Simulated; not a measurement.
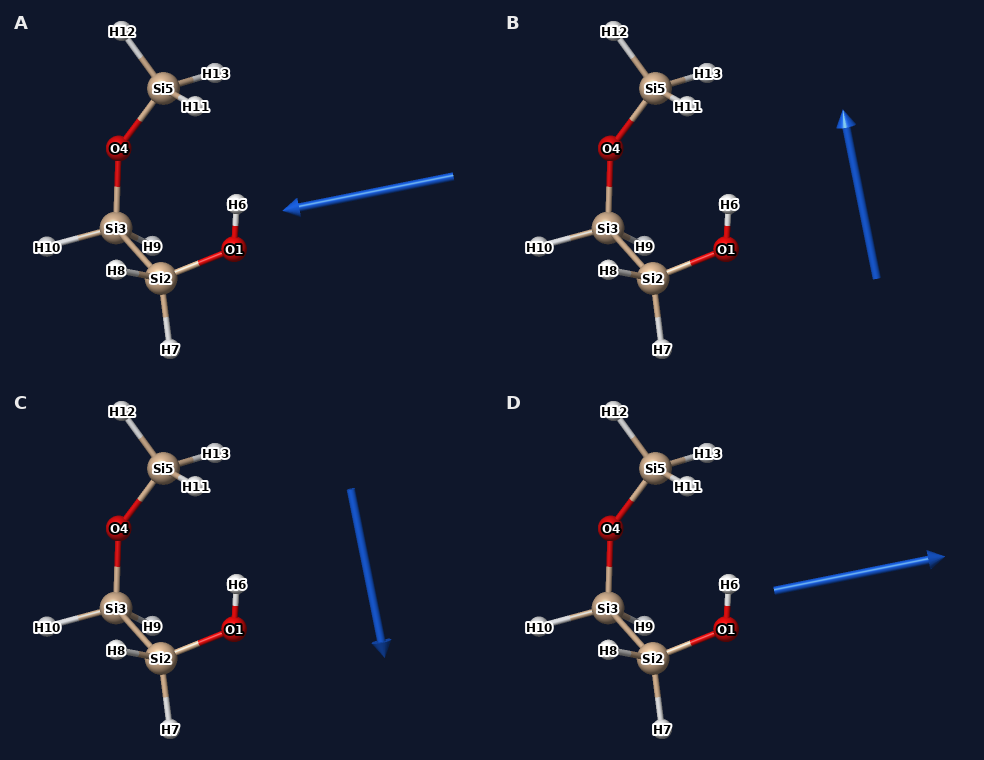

The same molecule four times, each with an arrow. The computed structure is the end point of a PBE0-D4/def2-TZVP optimisation. No frequency run is at hand to confirm it as a minimum. Level of theory: RKS PBE-D4/def2-TZVPP.

**Which arrow points along the dipole moment, from the negative to the positive end?**

B. The dipole moment is 1.07 D; it points from the side of H7 to the side of H12 (the outermost atoms at the two ends).

Time and hardware: a run of the PBE-D4/def2-TZVPP single point behind this (13 atoms in its input) needed 3.8 s of wall time on 4 threads of Arm Neoverse V1. The host was shared, so the time is rough. The program was a development build.
